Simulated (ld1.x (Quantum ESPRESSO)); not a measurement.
Run report: Ho, pseudopotential generation

Holmium (Ho, Z = 67), core [Kr] 4d10 5s2, reference valence 4f11 5p6 5d0 6s1.75 6p0.25, valence charge 19. Level asked for: ultrasoft potential, LDA (PZ), fully relativistic, made with ld1.x (Quantum ESPRESSO) 7.5.

**Input file**
```
 &input
   title='Ho', zed=67., rel=2, dft='PZ', iswitch=3,
   config='[Xe] 4f11 5d0 6s1.75 6p0.25', rel_dist='average',
   nld=7, rlderiv=3.15, eminld=-4.0, emaxld=5.0, deld=0.02
 /
 &inputp
   pseudotype=3, tm=.true., lloc=-1, rcloc=1.85,
   nlcc=.true., rcore=1.55,
   which_augfun='PSQ', rmatch_augfun=1.25,
   file_pseudopw='Ho.UPF', file_wfcaegen='ae.wfc', file_wfcncgen='nc.wfc', file_beta='beta', file_chi='chi', file_wfcusgen='us.wfc'
 /
8
6S  1  0   1.75   0.00  1.85  2.45  0.0
6S  1  0   0.00   3.90  1.85  2.45  0.0
5P  2  1   6.00   0.00  2.00  2.70  0.0
6P  3  1   0.25   0.00  2.00  2.70  0.0
5D  3  2   0.00   0.00  2.30  2.90  0.0
5D  3  2   0.00   1.05  2.30  2.90  0.0
4F  4  3  11.00   0.00  1.40  1.55  0.0
4F  4  3   0.00   0.65  1.40  1.55  0.0
 &test
   configts(1)='4f11 5p6 5d0 6s1.75 6p0.25'
 /
```

Hardware: 1 CPU thread, shared host.

Command:
```bash
ld1.x < Ho.in > Ho.out
```

**Output**
```
     Program LD1 v.7.5
     --------------------------- All-electron run ----------------------------

     Ho
     dirac relativistic calculation

     atomic number is 67.00
     dft =PZ   lsd =0 sic =0 latt =0  beta=0.20 tr2=1.0E-14
     Exchange-correlation= PZ
                           (   1   1   0   0   0   0   0)
     mesh =1265 r(mesh) =  99.01857 a.u. xmin = -7.00 dx = 0.01250
     1 Ry =  13.60569312 eV, c = 137.03599908

     n l j   nl                  e(Ry)          e(Ha)          e(eV)
     Spin orbit split results
     1 0 0.5 1S 1( 2.00)     -4070.8630     -2035.4315    -55386.9132
     2 0 0.5 2S 1( 2.00)      -680.6475      -340.3238     -9260.6810
     2 1 0.5 2P 1( 2.00)      -648.0310      -324.0155     -8816.9108
     2 1 1.5 2P 1( 4.00)      -585.1165      -292.5583     -7960.9159
     3 0 0.5 3S 1( 2.00)      -151.9969       -75.9985     -2068.0237
     3 1 0.5 3P 1( 2.00)      -137.7022       -68.8511     -1873.5337
     3 1 1.5 3P 1( 4.00)      -124.5662       -62.2831     -1694.8097
     4 0 0.5 4S 1( 2.00)       -30.0026       -15.0013      -408.2067
     4 1 0.5 4P 1( 2.00)       -24.3296       -12.1648      -331.0205
     4 1 1.5 4P 1( 4.00)       -21.3688       -10.6844      -290.7372
     3 2 1.5 3D 1( 4.00)       -99.9814       -49.9907     -1360.3168
     3 2 2.5 3D 1( 6.00)       -97.1088       -48.5544     -1321.2320
     5 0 0.5 5S 1( 2.00)        -3.7359        -1.8680       -50.8296
     5 1 0.5 5P 1( 2.00)        -2.2043        -1.1022       -29.9916
     5 1 1.5 5P 1( 4.00)        -1.8323        -0.9162       -24.9299
     4 2 1.5 4D 1( 4.00)       -12.0152        -6.0076      -163.4750
     4 2 2.5 4D 1( 6.00)       -11.4780        -5.7390      -156.1666
     4 3 2.5 4F 1( 4.71)        -0.3152        -0.1576        -4.2886
     4 3 3.5 4F 1( 6.29)        -0.2432        -0.1216        -3.3089
     5 2 1.5 5D 1( 0.00)        -0.1193        -0.0596        -1.6229
     5 2 2.5 5D 1( 0.00)        -0.1042        -0.0521        -1.4182
     6 0 0.5 6S 1( 1.75)        -0.3070        -0.1535        -4.1772
     6 1 0.5 6P 1( 0.08)        -0.1151        -0.0576        -1.5663
     6 1 1.5 6P 1( 0.17)        -0.0969        -0.0484        -1.3181
     Averaged results
     1 0     1S 1( 2.00)     -4070.8630     -2035.4315    -55386.9132
     2 0     2S 1( 2.00)      -680.6475      -340.3238     -9260.6810
     2 1     2P 1( 6.00)      -606.0880      -303.0440     -8246.2475
     3 0     3S 1( 2.00)      -151.9969       -75.9985     -2068.0237
     3 1     3P 1( 6.00)      -128.9449       -64.4724     -1754.3844
     4 0     4S 1( 2.00)       -30.0026       -15.0013      -408.2067
     4 1     4P 1( 6.00)       -22.3557       -11.1779      -304.1649
     3 2     3D 1(10.00)       -98.2578       -49.1289     -1336.8659
     5 0     5S 1( 2.00)        -3.7359        -1.8680       -50.8296
     5 1     5P 1( 6.00)        -1.9563        -0.9782       -26.6171
     4 2     4D 1(10.00)       -11.6929        -5.8464      -159.0900
     4 3     4F 1(11.00)        -0.2741        -0.1370        -3.7288
     5 2     5D 1( 0.00)        -0.1103        -0.0551        -1.5001
     6 0     6S 1( 1.75)        -0.3070        -0.1535        -4.1772
     6 1     6P 1( 0.25)        -0.1030        -0.0515        -1.4008

     final scf error:  5.7E-15 reached in  25 iterations

     Etot =  -25240.679799 Ry,  -12620.339900 Ha, -343416.943566 eV

     Ekin =   27770.560777 Ry,   13885.280388 Ha,  377837.727780 eV
     Encl =  -62363.505206 Ry,  -31181.752603 Ha, -848498.713908 eV
     Eh   =    9879.495987 Ry,    4939.747993 Ha,  134417.390606 eV
     Exc  =    -527.231357 Ry,    -263.615678 Ha,   -7173.348043 eV

     normalization and overlap integrals

     s(1S/1S) =  1.000000  <r> =   0.0208  <r2> =    0.0006  r(max) =   0.0132
     s(2S/2S) =  1.000000  <r> =   0.0876  <r2> =    0.0091  r(max) =   0.0749
     s(2P/2P) =  1.000000  <r> =   0.0729  <r2> =    0.0066  r(max) =   0.0569
     s(2P/2P) =  1.000000  <r> =   0.0801  <r2> =    0.0078  r(max) =   0.0621
     s(3S/3S) =  1.000000  <r> =   0.2296  <r2> =    0.0604  r(max) =   0.2113
     s(3P/3P) =  1.000000  <r> =   0.2193  <r2> =    0.0560  r(max) =   0.1985
     s(3P/3P) =  1.000000  <r> =   0.2328  <r2> =    0.0629  r(max) =   0.2113
     s(4S/4S) =  1.000000  <r> =   0.5190  <r2> =    0.3045  r(max) =   0.4821
     s(4P/4P) =  1.000000  <r> =   0.5286  <r2> =    0.3184  r(max) =   0.4881
     s(4P/4P) =  1.000000  <r> =   0.5600  <r2> =    0.3571  r(max) =   0.5131
     s(3D/3D) =  1.000000  <r> =   0.2054  <r2> =    0.0496  r(max) =   0.1687
     s(3D/3D) =  1.000000  <r> =   0.2096  <r2> =    0.0516  r(max) =   0.1708
     s(5S/5S) =  1.000000  <r> =   1.2769  <r2> =    1.8394  r(max) =   1.1278
     s(5P/5P) =  1.000000  <r> =   1.4454  <r2> =    2.3843  r(max) =   1.2465
     s(5P/5P) =  1.000000  <r> =   1.5587  <r2> =    2.7774  r(max) =   1.3268
     s(4D/4D) =  1.000000  <r> =   0.5903  <r2> =    0.4051  r(max) =   0.5196
     s(4D/4D) =  1.000000  <r> =   0.6015  <r2> =    0.4204  r(max) =   0.5261
     s(4F/4F) =  1.000000  <r> =   0.8429  <r2> =    0.9897  r(max) =   0.5196
     s(4F/4F) =  1.000000  <r> =   0.8661  <r2> =    1.0621  r(max) =   0.5261
     s(5D/5D) =  1.000000  <r> =   3.2748  <r2> =   13.8000  r(max) =   2.0551
     s(5D/5D) =  1.000000  <r> =   3.4577  <r2> =   15.4305  r(max) =   2.1336
     s(6S/6S) =  1.000000  <r> =   3.9828  <r2> =   18.1060  r(max) =   3.3461
     s(6P/6P) =  1.000000  <r> =   5.4790  <r2> =   34.7233  r(max) =   4.4607
     s(6P/6P) =  1.000000  <r> =   5.9041  <r2> =   40.2855  r(max) =   4.8081

     ------------------------ End of All-electron run ------------------------

     --------------------- Generating US pseudopotential ---------------------

      Generating local potential from pseudized AE potential:
      Matching radius rcloc =   1.8500

      Local pseudo, rcloc= 1.859 Estimated cut-off energy=     7.20 Ry

      Computing core charge for nlcc:

       r > 1.56 : true rho core
       r < 1.56 : rho core = a sin(br)/r    a=   1.81  b=   1.69

      Integrated core pseudo-charge :   2.24

     Fully relativistic calculation: |psi|^2

     Wfc 6S LC norm =  0.99997116 SC norm =  0.00002706 missing  0.00000177

     Wfc 5P LC norm =  0.99977224 SC norm =  0.00022773 missing  0.00000003

     Wfc 5P LC norm =  0.99980341 SC norm =  0.00019642 missing  0.00000017

     Wfc 6P LC norm =  0.99998561 SC norm =  0.00001400 missing  0.00000038

     Wfc 6P LC norm =  0.99998750 SC norm =  0.00001033 missing  0.00000217

     Wfc 5D LC norm =  0.99995034 SC norm =  0.00004953 missing  0.00000013

     Wfc 5D LC norm =  0.99995534 SC norm =  0.00004102 missing  0.00000364

     Wfc 4F LC norm =  0.99939537 SC norm =  0.00060463 missing  0.00000000

     Wfc 4F LC norm =  0.99941214 SC norm =  0.00058773 missing  0.00000013
      Wfc-us  6S rcutus= 2.448  Estimated cut-off energy=    19.55 Ry
      Wfc-us  6S rcutus= 2.448  Estimated cut-off energy=    11.96 Ry
      Wfc-us  5P rcutus= 2.706  Estimated cut-off energy=    11.96 Ry
      Wfc-us  5P rcutus= 2.706  Estimated cut-off energy=    11.79 Ry
      Wfc-us  6P rcutus= 2.706  Estimated cut-off energy=    22.49 Ry
      Wfc-us  6P rcutus= 2.706  Estimated cut-off energy=    22.11 Ry
      Wfc-us  5D rcutus= 2.916  Estimated cut-off energy=    13.31 Ry
      Wfc-us  5D rcutus= 2.916  Estimated cut-off energy=    13.27 Ry
      Wfc-us  5D rcutus= 2.916  Estimated cut-off energy=    23.19 Ry
      Wfc-us  5D rcutus= 2.916  Estimated cut-off energy=    22.72 Ry
      Wfc-us  4F rcutus= 1.561  Estimated cut-off energy=    65.63 Ry
      Wfc-us  4F rcutus= 1.561  Estimated cut-off energy=    65.53 Ry
      Wfc-us  4F rcutus= 1.561  Estimated cut-off energy=   106.53 Ry
      Wfc-us  4F rcutus= 1.561  Estimated cut-off energy=   104.38 Ry

     Q pseudized with Bessel functions
     Expected ecutrho=     386.6388 due to l1=  2   l2=  3

       Warning: n=1, l=0 expected 0 nodes, found 1
       Setting wfc to zero for this iteration
       (This warning will only be printed once per wavefunction)

       Zero norm: self consistency problem; state:  7 (l=  0, j=0.5)

     ------------------- End of pseudopotential generation -------------------

     --------------------------- All-electron run ----------------------------

     Ho
     dirac relativistic calculation

     atomic number is 67.00
     dft =PZ   lsd =0 sic =0 latt =0  beta=0.20 tr2=1.0E-14
     Exchange-correlation= PZ
                           (   1   1   0   0   0   0   0)
     mesh =1265 r(mesh) =  99.01857 a.u. xmin = -7.00 dx = 0.01250
     1 Ry =  13.60569312 eV, c = 137.03599908

     n l j   nl                  e(Ry)          e(Ha)          e(eV)
     Spin orbit split results
     1 0 0.5 1S 1( 2.00)     -4070.8630     -2035.4315    -55386.9132
     2 0 0.5 2S 1( 2.00)      -680.6475      -340.3238     -9260.6810
     2 1 0.5 2P 1( 2.00)      -648.0310      -324.0155     -8816.9108
     2 1 1.5 2P 1( 4.00)      -585.1165      -292.5583     -7960.9159
     3 0 0.5 3S 1( 2.00)      -151.9969       -75.9985     -2068.0237
     3 1 0.5 3P 1( 2.00)      -137.7022       -68.8511     -1873.5337
     3 1 1.5 3P 1( 4.00)      -124.5662       -62.2831     -1694.8097
     4 0 0.5 4S 1( 2.00)       -30.0026       -15.0013      -408.2067
     4 1 0.5 4P 1( 2.00)       -24.3296       -12.1648      -331.0205
     4 1 1.5 4P 1( 4.00)       -21.3688       -10.6844      -290.7372
     3 2 1.5 3D 1( 4.00)       -99.9814       -49.9907     -1360.3168
     3 2 2.5 3D 1( 6.00)       -97.1088       -48.5544     -1321.2320
     5 0 0.5 5S 1( 2.00)        -3.7359        -1.8680       -50.8296
     5 1 0.5 5P 1( 2.00)        -2.2043        -1.1022       -29.9916
     5 1 1.5 5P 1( 4.00)        -1.8323        -0.9162       -24.9299
     4 2 1.5 4D 1( 4.00)       -12.0152        -6.0076      -163.4750
     4 2 2.5 4D 1( 6.00)       -11.4780        -5.7390      -156.1666
     4 3 2.5 4F 1( 4.71)        -0.3152        -0.1576        -4.2886
     4 3 3.5 4F 1( 6.29)        -0.2432        -0.1216        -3.3089
     5 2 1.5 5D 1( 0.00)        -0.1193        -0.0596        -1.6229
     5 2 2.5 5D 1( 0.00)        -0.1042        -0.0521        -1.4182
     6 0 0.5 6S 1( 1.75)        -0.3070        -0.1535        -4.1772
     6 1 0.5 6P 1( 0.08)        -0.1151        -0.0576        -1.5663
     6 1 1.5 6P 1( 0.17)        -0.0969        -0.0484        -1.3181
     Averaged results
     1 0     1S 1( 2.00)     -4070.8630     -2035.4315    -55386.9132
     2 0     2S 1( 2.00)      -680.6475      -340.3238     -9260.6810
     2 1     2P 1( 6.00)      -606.0880      -303.0440     -8246.2475
     3 0     3S 1( 2.00)      -151.9969       -75.9985     -2068.0237
     3 1     3P 1( 6.00)      -128.9449       -64.4724     -1754.3844
     4 0     4S 1( 2.00)       -30.0026       -15.0013      -408.2067
     4 1     4P 1( 6.00)       -22.3557       -11.1779      -304.1649
     3 2     3D 1(10.00)       -98.2578       -49.1289     -1336.8659
     5 0     5S 1( 2.00)        -3.7359        -1.8680       -50.8296
     5 1     5P 1( 6.00)        -1.9563        -0.9782       -26.6171
     4 2     4D 1(10.00)       -11.6929        -5.8464      -159.0900
     4 3     4F 1(11.00)        -0.2741        -0.1370        -3.7288
     5 2     5D 1( 0.00)        -0.1103        -0.0551        -1.5001
     6 0     6S 1( 1.75)        -0.3070        -0.1535        -4.1772
     6 1     6P 1( 0.25)        -0.1030        -0.0515        -1.4008

     final scf error:  5.7E-15 reached in  25 iterations

     Etot =  -25240.679799 Ry,  -12620.339900 Ha, -343416.943566 eV

     Ekin =   27770.560777 Ry,   13885.280388 Ha,  377837.727780 eV
     Encl =  -62363.505206 Ry,  -31181.752603 Ha, -848498.713908 eV
     Eh   =    9879.495987 Ry,    4939.747993 Ha,  134417.390606 eV
     Exc  =    -527.231357 Ry,    -263.615678 Ha,   -7173.348043 eV

     normalization and overlap integrals

     s(1S/1S) =  1.000000  <r> =   0.0208  <r2> =    0.0006  r(max) =   0.0132
     s(2S/2S) =  1.000000  <r> =   0.0876  <r2> =    0.0091  r(max) =   0.0749
     s(2P/2P) =  1.000000  <r> =   0.0729  <r2> =    0.0066  r(max) =   0.0569
     s(2P/2P) =  1.000000  <r> =   0.0801  <r2> =    0.0078  r(max) =   0.0621
     s(3S/3S) =  1.000000  <r> =   0.2296  <r2> =    0.0604  r(max) =   0.2113
     s(3P/3P) =  1.000000  <r> =   0.2193  <r2> =    0.0560  r(max) =   0.1985
     s(3P/3P) =  1.000000  <r> =   0.2328  <r2> =    0.0629  r(max) =   0.2113
     s(4S/4S) =  1.000000  <r> =   0.5190  <r2> =    0.3045  r(max) =   0.4821
     s(4P/4P) =  1.000000  <r> =   0.5286  <r2> =    0.3184  r(max) =   0.4881
     s(4P/4P) =  1.000000  <r> =   0.5600  <r2> =    0.3571  r(max) =   0.5131
     s(3D/3D) =  1.000000  <r> =   0.2054  <r2> =    0.0496  r(max) =   0.1687
     s(3D/3D) =  1.000000  <r> =   0.2096  <r2> =    0.0516  r(max) =   0.1708
     s(5S/5S) =  1.000000  <r> =   1.2769  <r2> =    1.8394  r(max) =   1.1278
     s(5P/5P) =  1.000000  <r> =   1.4454  <r2> =    2.3843  r(max) =   1.2465
     s(5P/5P) =  1.000000  <r> =   1.5587  <r2> =    2.7774  r(max) =   1.3268
     s(4D/4D) =  1.000000  <r> =   0.5903  <r2> =    0.4051  r(max) =   0.5196
     s(4D/4D) =  1.000000  <r> =   0.6015  <r2> =    0.4204  r(max) =   0.5261
     s(4F/4F) =  1.000000  <r> =   0.8429  <r2> =    0.9897  r(max) =   0.5196
     s(4F/4F) =  1.000000  <r> =   0.8661  <r2> =    1.0621  r(max) =   0.5261
     s(5D/5D) =  1.000000  <r> =   3.2748  <r2> =   13.8000  r(max) =   2.0551
     s(5D/5D) =  1.000000  <r> =   3.4577  <r2> =   15.4305  r(max) =   2.1336
     s(6S/6S) =  1.000000  <r> =   3.9828  <r2> =   18.1060  r(max) =   3.3461
     s(6P/6P) =  1.000000  <r> =   5.4790  <r2> =   34.7233  r(max) =   4.4607
     s(6P/6P) =  1.000000  <r> =   5.9041  <r2> =   40.2855  r(max) =   4.8081

     ------------------------ End of All-electron run ------------------------

     Computing logarithmic derivative in   3.16318

       Warning: n=4, l=3 expected 0 nodes, found 1
       Setting wfc to zero for this iteration
       (This warning will only be printed once per wavefunction)

       Zero norm: self consistency problem; state:  1 (l=  3, j=2.5)
       Zero norm: self consistency problem; state:  2 (l=  3, j=3.5)

       Warning: n=2, l=1 expected 0 nodes, found 2
       Setting wfc to zero for this iteration
       (This warning will only be printed once per wavefunction)

       Zero norm: self consistency problem; state:  4 (l=  1, j=1.5)
       Zero norm: self consistency problem; state:  7 (l=  0, j=0.5)
       Zero norm: self consistency problem; state:  1 (l=  3, j=2.5)
       Zero norm: self consistency problem; state:  2 (l=  3, j=3.5)
       Zero norm: self consistency problem; state:  3 (l=  1, j=0.5)
       Zero norm: self consistency problem; state:  4 (l=  1, j=1.5)
       Zero norm: self consistency problem; state:  7 (l=  0, j=0.5)

       Warning: n=3, l=1 expected 1 nodes, found 2
       Setting wfc to zero for this iteration
       (This warning will only be printed once per wavefunction)

       Zero norm: self consistency problem; state:  8 (l=  1, j=0.5)
       Zero norm: self consistency problem; state:  9 (l=  1, j=1.5)
       Zero norm: self consistency problem; state:  1 (l=  3, j=2.5)
       Zero norm: self consistency problem; state:  2 (l=  3, j=3.5)
       Zero norm: self consistency problem; state:  3 (l=  1, j=0.5)
       Zero norm: self consistency problem; state:  4 (l=  1, j=1.5)
       Zero norm: self consistency problem; state:  7 (l=  0, j=0.5)
       Zero norm: self consistency problem; state:  8 (l=  1, j=0.5)
       Zero norm: self consistency problem; state:  9 (l=  1, j=1.5)
       Zero norm: self consistency problem; state:  1 (l=  3, j=2.5)
       Zero norm: self consistency problem; state:  2 (l=  3, j=3.5)
       Zero norm: self consistency problem; state:  3 (l=  1, j=0.5)
       Zero norm: self consistency problem; state:  4 (l=  1, j=1.5)
       Zero norm: self consistency problem; state:  7 (l=  0, j=0.5)
       Zero norm: self consistency problem; state:  8 (l=  1, j=0.5)
       Zero norm: self consistency problem; state:  9 (l=  1, j=1.5)

 %%%%%%%%%%%%%%%%%%%%%%%%%%%%%%%%%%%%%%%%%%%%%%%%%%%%%%%%%%%%%%%%%%%%%%%%%%%%%%
     Error in routine run_pseudo (1):
     Errors in PS-KS equation
 %%%%%%%%%%%%%%%%%%%%%%%%%%%%%%%%%%%%%%%%%%%%%%%%%%%%%%%%%%%%%%%%%%%%%%%%%%%%%%

     stopping ...
```

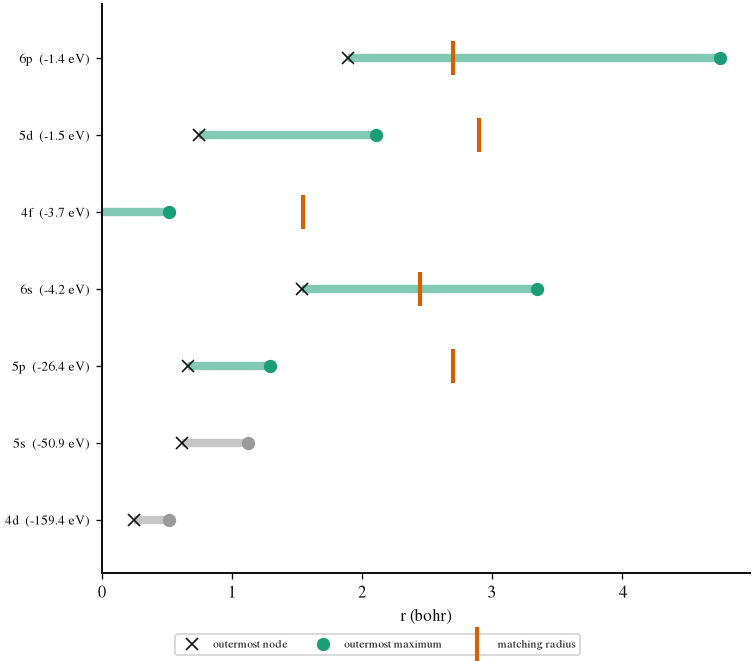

Fig. 1: Outer shells of the all-electron reference atom: each bar runs from the outermost node (or the nucleus) to the outermost maximum of u(r); the tick is the radius chosen for the pseudo-wave. Shells without a tick have no pseudo-wave of their own. Levels, nodes and maxima are from ld1.x, scalar-relativistic.

- Radii against the shells: 5p: 2.70 bohr, outside the maximum; 6s: 2.45 bohr, between node and maximum; 4f: 1.55 bohr, outside the maximum; 5d: 2.90 bohr, outside the maximum; 6p: 2.70 bohr, between node and maximum.

**What the run reported**

- outcome: ended with an error
- wall time: 1.1 s

**What went wrong**

The generator stopped with the message “run_pseudo: Errors in PS-KS equation”. In words: the pseudo-atom solver did not find the valence states with the expected number of nodes, which is the usual sign of a ghost state.
